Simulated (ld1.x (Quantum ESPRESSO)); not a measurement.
# An RRKJ potential for zinc, from input to tests

Task: generate the file, and judge it by its errors in other configurations, its logarithmic derivatives, its ghosts and its cutoff.

Method: ld1.x (Quantum ESPRESSO) 7.5, PBE, scalar-relativistic.

## Step 1: Starting point

The settings as typed:

| Item | Value |
| --- | --- |
| element | zinc (Zn, Z = 30) |
| type | norm-conserving RRKJ (Kleinman–Bylander form) |
| frozen core | [Ar] |
| valence charge | 12 |
| reference configuration | 3d10 4s2 4p0 |
| partial waves | 4s (bound): rc 2.30 bohr; 4p (bound, empty): rc 2.25 bohr; 3d (bound): rc 0.95 bohr |
| local potential | all-electron potential smoothed inside 1.20 bohr (lloc = -1) |
| core correction | Bessel-smoothed model core inside 0.45 bohr |

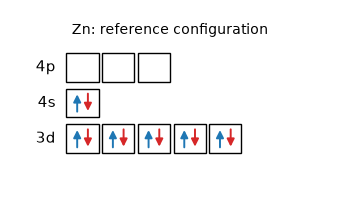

The outer shells as boxes. The arrows follow Hund's rule for the drawing; the calculation itself is spin-unpolarised.

An earlier all-electron run gives the scale for the radii.

All-electron outer shells of the reference configuration (PBE, scalar-relativistic, ld1.x):

| shell | level (eV) | outermost node (bohr) | outermost maximum (bohr) |
| --- | --- | --- | --- |
| 3s | -129.23 | 0.28 | 0.59 |
| 3p | -83.40 | 0.25 | 0.59 |
| 3d | -10.14 | – | 0.57 |
| 4s | -5.98 | 0.85 | 2.09 |
| 4p | -1.12 | 0.92 | 3.08 |

## Step 2: Generating the potential

The input, Zn.in:

```
 &input
   title='Zn', zed=30., rel=1, dft='PBE', iswitch=3,
   config='[Ar] 3d10 4s2 4p0',
   nld=3, rlderiv=2.50, eminld=-3.0, emaxld=5.0, deld=0.02
 /
 &inputp
   pseudotype=2, tm=.false., rho0=0.001, lloc=-1, rcloc=1.20,
   nlcc=.true., new_core_ps=.true., rcore=0.45,
   file_pseudopw='Zn.UPF', file_wfcaegen='ae.wfc', file_wfcncgen='nc.wfc', file_beta='beta', file_chi='chi'
 /
3
4S  1  0   2.00   0.00  2.30  2.30  0.0
4P  2  1   0.00   0.00  2.25  2.25  0.0
3D  3  2  10.00   0.00  0.95  0.95  0.0
 &test
   configts(1)='3d10 4s2 4p0'
 /
```

Launch:

```
$ ld1.x < Zn.in > Zn.out
```

What the program wrote to Zn.out (without the banner and most projector matrices):

```text
     Program LD1 v.7.5
     --------------------------- All-electron run ----------------------------

     Zn
     scalar relativistic calculation

     atomic number is 30.00
     dft =PBE   lsd =0 sic =0 latt =0  beta=0.20 tr2=1.0E-14
     Exchange-correlation= PBE
                           (   1   4   3   4   0   0   0)
     mesh =1201 r(mesh) =  99.36527 a.u. xmin = -7.00 dx = 0.01250
     1 Ry =  13.60569312 eV, c = 137.03599908

     n l     nl                  e(Ry)          e(Ha)          e(eV)
     1 0     1S 1( 2.00)      -700.1289      -350.0645     -9525.7391
     2 0     2S 1( 2.00)       -85.1358       -42.5679     -1158.3320
     2 1     2P 1( 6.00)       -73.7947       -36.8974     -1004.0284
     3 0     3S 1( 2.00)        -9.4984        -4.7492      -129.2320
     3 1     3P 1( 6.00)        -6.1299        -3.0650       -83.4022
     3 2     3D 1(10.00)        -0.7453        -0.3726       -10.1401
     4 0     4S 1( 2.00)        -0.4394        -0.2197        -5.9784
     4 1     4P 1( 0.00)        -0.0820        -0.0410        -1.1157

     final scf error:  2.0E-15 reached in  27 iterations

     Etot =   -3592.040867 Ry,   -1796.020433 Ha,  -48872.205716 eV

     Ekin =    3649.231452 Ry,    1824.615726 Ha,   49650.323265 eV
     Encl =   -8655.752198 Ry,   -4327.876099 Ha, -117767.508157 eV
     Eh   =    1557.506062 Ry,     778.753031 Ha,   21190.949512 eV
     Exc  =    -143.026182 Ry,     -71.513091 Ha,   -1945.970336 eV

     normalization and overlap integrals

     s(1S/1S) =  1.000000  <r> =   0.0503  <r2> =    0.0034  r(max) =   0.0329
     s(2S/2S) =  1.000000  <r> =   0.2262  <r2> =    0.0604  r(max) =   0.1894
     s(2P/2P) =  1.000000  <r> =   0.1983  <r2> =    0.0482  r(max) =   0.1513
     s(3S/3S) =  1.000000  <r> =   0.6810  <r2> =    0.5360  r(max) =   0.5908
     s(3P/3P) =  1.000000  <r> =   0.7133  <r2> =    0.6015  r(max) =   0.5908
     s(3D/3D) =  1.000000  <r> =   0.9115  <r2> =    1.1324  r(max) =   0.5691
     s(4S/4S) =  1.000000  <r> =   2.6547  <r2> =    8.2934  r(max) =   2.0882
     s(4P/4P) =  1.000000  <r> =   4.3426  <r2> =   23.2889  r(max) =   3.0765

     ------------------------ End of All-electron run ------------------------

     --------------------- Generating NC pseudopotential ---------------------

      Generating local potential from pseudized AE potential:
      Matching radius rcloc =   1.2000

      Local pseudo, rcloc= 1.190 Estimated cut-off energy=    17.63 Ry

      Computing core charge for nlcc:

       r > 0.45 : true rho core
      Core charge pseudized with two Bessel functions
      Integrated core pseudo-charge :   9.65

      Wfc   4S  rcut= 2.279  Estimated cut-off energy=        8.75 Ry
      Using 4 Bessel functions for this wfc, rho(0) = 0.001
      This function has    0 nodes for 0 < r <    2.279

      Wfc   4P  rcut= 2.223  Estimated cut-off energy=       34.57 Ry
      This function has    0 nodes for 0 < r <    2.223

      Wfc   3D  rcut= 0.950  Estimated cut-off energy=      258.13 Ry
      This function has    0 nodes for 0 < r <    0.950

     ------------------- End of pseudopotential generation -------------------

     [... the all-electron block is printed once more ...]


     Computing logarithmic derivative in   2.50321
     Computing logarithmic derivative in   2.50321
     Computing the partial wave expansion
     R is outside the sphere for l=    0 j= 0.00
     R is outside the sphere for l=    1 j= 0.00
     R is outside the sphere for l=    2 j= 0.00

     ---------------------- Testing the pseudopotential ----------------------

     Zn
     scalar relativistic calculation

     atomic number is 30.00   valence charge is 12.00
     dft =PBE   lsd =0 sic =0 latt =0  beta=0.20 tr2=1.0E-14
     mesh =1201 r(mesh) =  99.36527 xmin = -7.00 dx = 0.01250

     n l     nl             e AE (Ry)        e PS (Ry)    De AE-PS (Ry)
     3 2     3D   1(10.00)       -0.74529       -0.74529        0.00001
     1 0     4S   1( 2.00)       -0.43941       -0.43941        0.00000
     2 1     4P   1( 0.00)       -0.08200       -0.08200       -0.00000

     eps = 8.1E-15  iter =  4

     Etot =   -3592.040867 Ry,   -1796.020433 Ha,  -48872.205716 eV
     Etotps =  -147.868376 Ry,     -73.934188 Ha,   -2011.851741 eV

     Ekin =     186.079986 Ry,      93.039993 Ha,    2531.747189 eV
     Encl =    -318.860775 Ry,    -159.430388 Ha,   -4338.321856 eV
     Ehrt =     120.535113 Ry,      60.267557 Ha,    1639.963762 eV
     Ecxc =     -48.113795 Ry,     -24.056898 Ha,    -654.621533 eV
     (Ecc =     -21.820750 Ry,     -10.910375 Ha,    -296.886430 eV)
     Epseu=     -87.508905 Ry,     -43.754452 Ha,   -1190.619303 eV

     ---------------------- End of pseudopotential test ----------------------
```

It took 1.5 s on 1 thread of Neoverse-V1, shared host. (Generation and the later configuration tests together.)

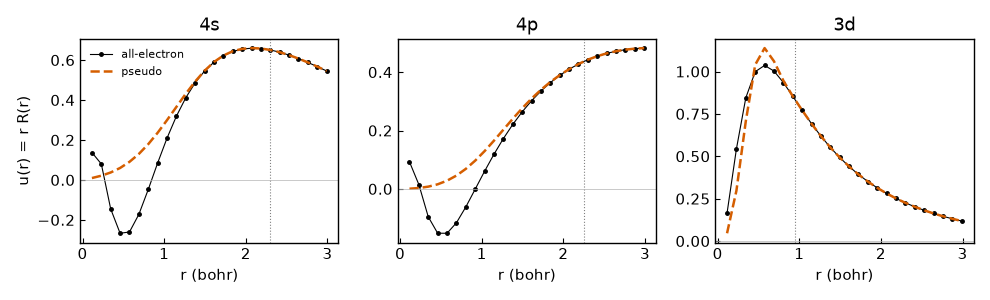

All-electron and pseudo partial waves (4s, 4p, 3d), with the matching radii dotted. The curves join 26 sampled radii, too few to resolve the innermost nodes.

## Step 3: Configuration tests

The input, Zn.test.in:

```
 &input
   title='Zn', zed=30., rel=1, dft='PBE', iswitch=2,
   config='[Ar] 3d10 4s2 4p0'
 /
 &test
   file_pseudo='Zn.UPF', nconf=8,
   configts(1)='3d10 4s2 4p0',
   configts(2)='3d10 4s1 4p0',
   configts(3)='3d10 4s0 4p0',
   configts(4)='3d9 4s0 4p0',
   configts(5)='3d9 4s2 4p0',
   configts(6)='3d8 4s0 4p0',
   configts(7)='3d10 4s0 4p1',
   configts(8)='3d10 4s1 4p1'
 /
```

Launch:

```
$ ld1.x < Zn.test.in > Zn.test.out
```

Zn.test.out, the pseudopotential blocks, each with the warnings that came before it:

```text
     ---------------------- Testing the pseudopotential ----------------------

     Zn
     scalar relativistic calculation

     atomic number is 30.00   valence charge is 12.00
     dft =PBE   lsd =0 sic =0 latt =0  beta=0.20 tr2=1.0E-14
     mesh =1201 r(mesh) =  99.36527 xmin = -7.00 dx = 0.01250

     n l     nl             e AE (Ry)        e PS (Ry)    De AE-PS (Ry)
     3 2     3D   1(10.00)       -0.74529       -0.74529        0.00001
     1 0     4S   1( 2.00)       -0.43941       -0.43941        0.00000
     2 1     4P   1( 0.00)       -0.08200       -0.08200       -0.00000

     eps = 4.1E-15  iter = 14

     Etot =   -3592.040867 Ry,   -1796.020433 Ha,  -48872.205716 eV
     Etotps =  -147.868379 Ry,     -73.934189 Ha,   -2011.851782 eV

     Ekin =     186.079983 Ry,      93.039991 Ha,    2531.747143 eV
     Encl =    -318.860776 Ry,    -159.430388 Ha,   -4338.321862 eV
     Ehrt =     120.535114 Ry,      60.267557 Ha,    1639.963769 eV
     Ecxc =     -48.113795 Ry,     -24.056898 Ha,    -654.621534 eV
     (Ecc =     -21.820750 Ry,     -10.910375 Ha,    -296.886430 eV)
     Epseu=     -87.508904 Ry,     -43.754452 Ha,   -1190.619298 eV

     ---------------------- End of pseudopotential test ----------------------

     ---------------------- Testing the pseudopotential ----------------------

     Zn
     scalar relativistic calculation

     atomic number is 30.00   valence charge is 12.00
     dft =PBE   lsd =0 sic =0 latt =0  beta=0.20 tr2=1.0E-14
     mesh =1201 r(mesh) =  99.36527 xmin = -7.00 dx = 0.01250

     n l     nl             e AE (Ry)        e PS (Ry)    De AE-PS (Ry)
     3 2     3D   1(10.00)       -1.45234       -1.44817       -0.00417
     1 0     4S   1( 1.00)       -1.02881       -1.03035        0.00154
     2 1     4P   1( 0.00)       -0.57164       -0.57279        0.00115

     eps = 4.1E-15  iter = 13

     Etot =   -3591.314101 Ry,   -1795.657050 Ha,  -48862.317563 eV
     Etotps =  -147.140907 Ry,     -73.570453 Ha,   -2001.954026 eV
     dEtot_ae =       0.726766 Ry
     dEtot_ps =       0.727472 Ry,   Delta E=      -0.000706 Ry

     Ekin =     186.994498 Ry,      93.497249 Ha,    2544.189752 eV
     Encl =    -310.558396 Ry,    -155.279198 Ha,   -4225.362235 eV
     Ehrt =     112.490717 Ry,      56.245359 Ha,    1530.514181 eV
     Ecxc =     -47.729014 Ry,     -23.864507 Ha,    -649.386314 eV
     (Ecc =     -21.820750 Ry,     -10.910375 Ha,    -296.886430 eV)
     Epseu=     -88.338712 Ry,     -44.169356 Ha,   -1201.909410 eV

     ---------------------- End of pseudopotential test ----------------------

     ---------------------- Testing the pseudopotential ----------------------

     Zn
     scalar relativistic calculation

     atomic number is 30.00   valence charge is 12.00
     dft =PBE   lsd =0 sic =0 latt =0  beta=0.20 tr2=1.0E-14
     mesh =1201 r(mesh) =  99.36527 xmin = -7.00 dx = 0.01250

     n l     nl             e AE (Ry)        e PS (Ry)    De AE-PS (Ry)
     3 2     3D   1(10.00)       -2.26787       -2.25781       -0.01006  !
     1 0     4S   1( 0.00)       -1.69262       -1.69760        0.00498
     2 1     4P   1( 0.00)       -1.15083       -1.15622        0.00539  !

     eps = 7.2E-15  iter = 13

     Etot =   -3589.958585 Ry,   -1794.979293 Ha,  -48843.874834 eV
     Etotps =  -145.782183 Ry,     -72.891091 Ha,   -1983.467642 eV
     dEtot_ae =       2.082281 Ry
     dEtot_ps =       2.086196 Ry,   Delta E=      -0.003914 Ry

     Ekin =     188.214300 Ry,      94.107150 Ha,    2560.786012 eV
     Encl =    -300.975038 Ry,    -150.487519 Ha,   -4094.974007 eV
     Ehrt =     103.934479 Ry,      51.967239 Ha,    1414.100623 eV
     Ecxc =     -47.328405 Ry,     -23.664202 Ha,    -643.935754 eV
     (Ecc =     -21.820750 Ry,     -10.910375 Ha,    -296.886430 eV)
     Epseu=     -89.627519 Ry,     -44.813759 Ha,   -1219.444517 eV

     ---------------------- End of pseudopotential test ----------------------

     Warning: n=1, l=0 expected 0 nodes, found 1
     Warning: n=3, l=2 expected 0 nodes, found 1
     ---------------------- Testing the pseudopotential ----------------------

     Zn
     scalar relativistic calculation

     atomic number is 30.00   valence charge is 12.00
     dft =PBE   lsd =0 sic =0 latt =0  beta=0.20 tr2=1.0E-14
     mesh =1201 r(mesh) =  99.36527 xmin = -7.00 dx = 0.01250

     n l     nl             e AE (Ry)        e PS (Ry)    De AE-PS (Ry)
     3 2     3D   1( 9.00)       -3.72772       -3.74677        0.01905  !
     1 0     4S   1( 0.00)       -2.61361       -2.61361        0.00000
     2 1     4P   1( 0.00)       -1.95828       -1.96607        0.00779  !

     eps = 6.5E-17  iter = 12

     Etot =   -3586.979404 Ry,   -1793.489702 Ha,  -48803.341013 eV
     Etotps =  -142.800930 Ry,     -71.400465 Ha,   -1942.905635 eV
     dEtot_ae =       5.061462 Ry
     dEtot_ps =       5.067448 Ry,   Delta E=      -0.005986 Ry

     Ekin =     182.386663 Ry,      91.193332 Ha,    2481.496971 eV
     Encl =    -281.052181 Ry,    -140.526090 Ha,   -3823.909722 eV
     Ehrt =      89.527244 Ry,      44.763622 Ha,    1218.080205 eV
     Ecxc =     -45.817381 Ry,     -22.908690 Ha,    -623.377226 eV
     (Ecc =     -21.820750 Ry,     -10.910375 Ha,    -296.886430 eV)
     Epseu=     -87.845276 Ry,     -43.922638 Ha,   -1195.195864 eV

     ---------------------- End of pseudopotential test ----------------------

     BEWARE! Errors in PS-KS equations
     Warning: n=2, l=1 expected 0 nodes, found 1
     ---------------------- Testing the pseudopotential ----------------------

     Zn
     scalar relativistic calculation

     atomic number is 30.00   valence charge is 12.00
     dft =PBE   lsd =0 sic =0 latt =0  beta=0.20 tr2=1.0E-14
     mesh =1201 r(mesh) =  99.36527 xmin = -7.00 dx = 0.01250

     n l     nl             e AE (Ry)        e PS (Ry)    De AE-PS (Ry)
     3 2     3D   1( 9.00)       -1.93404       -3.74677        1.81273  !
     1 0     4S   1( 2.00)       -1.16804       -1.16804        0.00000
     2 1     4P   1( 0.00)       -0.65977       -0.65977        0.00000

     eps = 5.7E-15  iter = 28

     Etot =   -3590.725187 Ry,   -1795.362593 Ha,  -48854.304978 eV
     Etotps =  -145.137014 Ry,     -72.568507 Ha,   -1974.689670 eV
     dEtot_ae =       1.315680 Ry
     dEtot_ps =       2.731365 Ry,   Delta E=      -1.415685 Ry

     Ekin =     180.050581 Ry,      90.025291 Ha,    2449.712955 eV
     Encl =    -281.052182 Ry,    -140.526091 Ha,   -3823.909735 eV
     Ehrt =      89.527244 Ry,      44.763622 Ha,    1218.080212 eV
     Ecxc =     -45.817381 Ry,     -22.908691 Ha,    -623.377227 eV
     (Ecc =     -21.820750 Ry,     -10.910375 Ha,    -296.886430 eV)
     Epseu=     -87.845277 Ry,     -43.922638 Ha,   -1195.195875 eV

     ---------------------- End of pseudopotential test ----------------------

     ---------------------- Testing the pseudopotential ----------------------

     Zn
     scalar relativistic calculation

     atomic number is 30.00   valence charge is 12.00
     dft =PBE   lsd =0 sic =0 latt =0  beta=0.20 tr2=1.0E-14
     mesh =1201 r(mesh) =  99.36527 xmin = -7.00 dx = 0.01250

     n l     nl             e AE (Ry)        e PS (Ry)    De AE-PS (Ry)
     3 2     3D   1( 8.00)       -5.39104       -5.47237        0.08132  !
     1 0     4S   1( 0.00)       -3.64200       -3.64200        0.00000
     2 1     4P   1( 0.00)       -2.88474       -2.93241        0.04767  !

     eps = 1.3E-15  iter = 10

     Etot =   -3582.436132 Ry,   -1791.218066 Ha,  -48741.526649 eV
     Etotps =  -138.209860 Ry,     -69.104930 Ha,   -1880.440944 eV
     dEtot_ae =       9.604734 Ry
     dEtot_ps =       9.658518 Ry,   Delta E=      -0.053784 Ry

     Ekin =     173.563815 Ry,      86.781907 Ha,    2361.456004 eV
     Encl =    -257.800340 Ry,    -128.900170 Ha,   -3507.552313 eV
     Ehrt =      74.569382 Ry,      37.284691 Ha,    1014.568134 eV
     Ecxc =     -43.946227 Ry,     -21.973113 Ha,    -597.918878 eV
     (Ecc =     -21.820750 Ry,     -10.910375 Ha,    -296.886430 eV)
     Epseu=     -84.596491 Ry,     -42.298245 Ha,   -1150.993891 eV

     ---------------------- End of pseudopotential test ----------------------

     ---------------------- Testing the pseudopotential ----------------------

     Zn
     scalar relativistic calculation

     atomic number is 30.00   valence charge is 12.00
     dft =PBE   lsd =0 sic =0 latt =0  beta=0.20 tr2=1.0E-14
     mesh =1201 r(mesh) =  99.36527 xmin = -7.00 dx = 0.01250

     n l     nl             e AE (Ry)        e PS (Ry)    De AE-PS (Ry)
     3 2     3D   1(10.00)       -1.58374       -1.57704       -0.00669  !
     1 0     4S   1( 0.00)       -1.11084       -1.11230        0.00145
     2 1     4P   1( 1.00)       -0.63824       -0.63917        0.00094

     eps = 5.4E-15  iter = 16

     Etot =   -3590.849298 Ry,   -1795.424649 Ha,  -48855.993599 eV
     Etotps =  -146.675604 Ry,     -73.337802 Ha,   -1995.623254 eV
     dEtot_ae =       1.191569 Ry
     dEtot_ps =       1.192775 Ry,   Delta E=      -0.001206 Ry

     Ekin =     187.917396 Ry,      93.958698 Ha,    2556.746424 eV
     Encl =    -309.048376 Ry,    -154.524188 Ha,   -4204.817366 eV
     Ehrt =     111.090425 Ry,      55.545213 Ha,    1511.462234 eV
     Ecxc =     -47.632168 Ry,     -23.816084 Ha,    -648.068661 eV
     (Ecc =     -21.820750 Ry,     -10.910375 Ha,    -296.886430 eV)
     Epseu=     -89.002881 Ry,     -44.501440 Ha,   -1210.945885 eV

     ---------------------- End of pseudopotential test ----------------------

     ---------------------- Testing the pseudopotential ----------------------

     Zn
     scalar relativistic calculation

     atomic number is 30.00   valence charge is 12.00
     dft =PBE   lsd =0 sic =0 latt =0  beta=0.20 tr2=1.0E-14
     mesh =1201 r(mesh) =  99.36527 xmin = -7.00 dx = 0.01250

     n l     nl             e AE (Ry)        e PS (Ry)    De AE-PS (Ry)
     3 2     3D   1(10.00)       -0.90727       -0.90542       -0.00185
     1 0     4S   1( 1.00)       -0.54398       -0.54442        0.00044
     2 1     4P   1( 1.00)       -0.15440       -0.15443        0.00003

     eps = 2.3E-15  iter = 20

     Etot =   -3591.667036 Ry,   -1795.833518 Ha,  -48867.119490 eV
     Etotps =  -147.494295 Ry,     -73.747148 Ha,   -2006.762122 eV
     dEtot_ae =       0.373831 Ry
     dEtot_ps =       0.374083 Ry,   Delta E=      -0.000252 Ry

     Ekin =     186.944709 Ry,      93.472354 Ha,    2543.512337 eV
     Encl =    -317.002779 Ry,    -158.501390 Ha,   -4313.042535 eV
     Ehrt =     118.691992 Ry,      59.345996 Ha,    1614.886823 eV
     Ecxc =     -47.997526 Ry,     -23.998763 Ha,    -653.039606 eV
     (Ecc =     -21.820750 Ry,     -10.910375 Ha,    -296.886430 eV)
     Epseu=     -88.130691 Ry,     -44.065346 Ha,   -1199.079142 eV

     ---------------------- End of pseudopotential test ----------------------
```

1 test gave no usable energy difference (3d9 4s2 4p0).

The tests as a table, with energies relative to 3d10 4s2 4p0. A star marks tests that logged a warning.

| valence configuration | charge | ΔE all-electron (eV) | error AE − PS (meV) |
| --- | --- | --- | --- |
| 3d10 4s1 4p0 | +1 | 9.888 | -9.6 |
| 3d10 4s0 4p0 | +2 | 28.331 | -53 |
| 3d9 4s0 4p0 * | +3 | 68.865 | -81 |
| 3d8 4s0 4p0 | +4 | 130.679 | -732 |
| 3d10 4s0 4p1 | +1 | 16.212 | -16 |
| 3d10 4s1 4p1 | 0 | 5.086 | -3.4 |

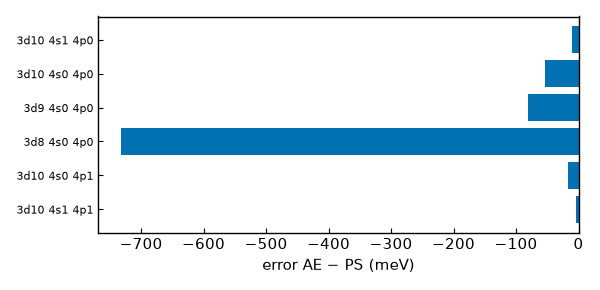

Error of the potential in each test configuration.

## Step 4: Scattering by logarithmic derivatives

Taken from the files of the generation run. The phase is arctan(r·u′/u) with u = r·R, unwrapped, with energies in Ry. A pole is an energy at which the radial function vanishes at the test radius. The pseudo phase is shifted by a multiple of π to meet the all-electron one at the reference energy. Levels narrower than the energy grid can be missing from the poles. The last column is the largest difference on the grid between −1 and +1 Ry.

| channel | radius (bohr) | reference (Ry) | poles AE | poles PS | window around the reference with phases within 0.05 rad (Ry) | largest difference near zero (rad) |
| --- | --- | --- | --- | --- | --- | --- |
| s | 2.50 | -0.44 | 1.18 | 1.18 | below 3.9 | 0.000 |
| p | 2.50 | -0.08 | 2.31 | 2.02, 4.37 | below 2.2 | 0.014 |
| d | 2.50 | -0.75 | -0.67, 4.34 | -0.67, 4.44 | the whole range | 0.005 |

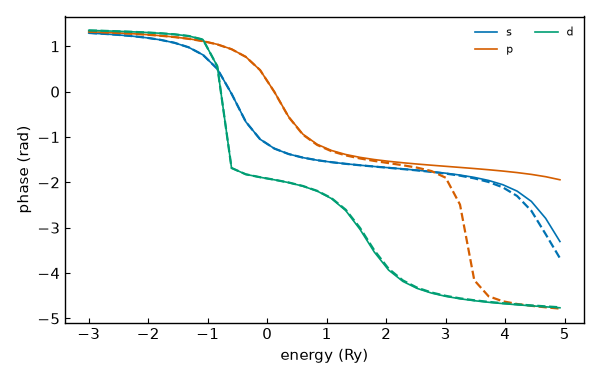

Phases by channel: all-electron solid, pseudo dashed.

## Step 5: Cutoff and ghost test in a Bessel basis

A separate test, outside the generator: the pseudo-atom's Hamiltonian at the reference potential is diagonalised in spherical Bessel functions j_l(qr) that vanish at 20 bohr, with q² up to the cutoff.

All-electron valence levels (Ry): 4s -0.4394, 4p -0.0820, 3d -0.7453. The lowest levels of each channel (Ry) by cutoff; the last column sums, over occupied levels, occupation times the distance from the level at 400 Ry. A positive value at high cutoff is not a bound level.

```
cutoff (Ry)     s #1     s #2     p #1     d #1    f #1  Σ f·Δε (mRy)
          8  -0.4335   0.0044  -0.0796   0.0655  0.1145        8120.9
         18  -1.3258  -0.4377  -0.0817   0.0654  0.1145        8110.6
         35  -3.3242  -0.4394  -0.0820   0.0652  0.1145        8105.3
         55  -3.6401  -0.4394  -0.0820   0.0647  0.1145        8100.8
         90  -3.6718  -0.4394  -0.0820  -0.0864  0.1145        6589.6
        140  -3.6723  -0.4394  -0.0820  -0.6877  0.1145         576.2
        200  -3.6724  -0.4394  -0.0820  -0.7449  0.1145           4.5
        230  -3.6724  -0.4394  -0.0820  -0.7450  0.1145           3.8
        300  -3.6724  -0.4394  -0.0820  -0.7453  0.1145           0.4
        400  -3.6724  -0.4394  -0.0820  -0.7454  0.1145           0.0
```

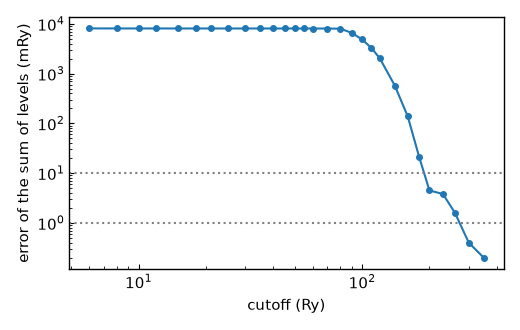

Occupation-weighted error of the valence levels against the cutoff; the dotted lines mark 10 and 1 mRy.

The sum stays within 10 mRy from 200 Ry and within 1 mRy from 300 Ry. The sum leaves out empty levels, which can need more. Ghost test: ghost state, bound below the all-electron valence or empty levels of the same l: s at -50.0 eV.

## Step 6: Results

| quantity | value |
| --- | --- |
| cutoffs for 10 and 1 mRy, occupied levels | 200 Ry and 300 Ry |
| bound ghosts | s at -49.97 eV |
| largest test error (AE − PS) | -732 meV, for 3d8 4s0 4p0 (1 test unsolved) |
| largest phase difference near zero energy, channels read | 0.014 rad |

**Reading.** A bound ghost (s) makes it unfit for use: electrons can fall into a state that the atom doesn't have. By total energies transferability is poor: the largest error is 732 meV on 130.7 eV, for 3d8 4s0 4p0. That test lies far up in energy; among those under 40 eV, nearer to bonding, the largest error is 53 meV. Of the tests 1 gave no usable energy difference, which is a warning in itself. The potential is very hard: the looser tolerance needs 200 Ry. The slowest occupied level is 3d: taken alone it needs 200 Ry to come within 1 mRy, against 21 Ry for 4s. Near zero energy the phases of the channels with partial waves agree within 0.014 rad.
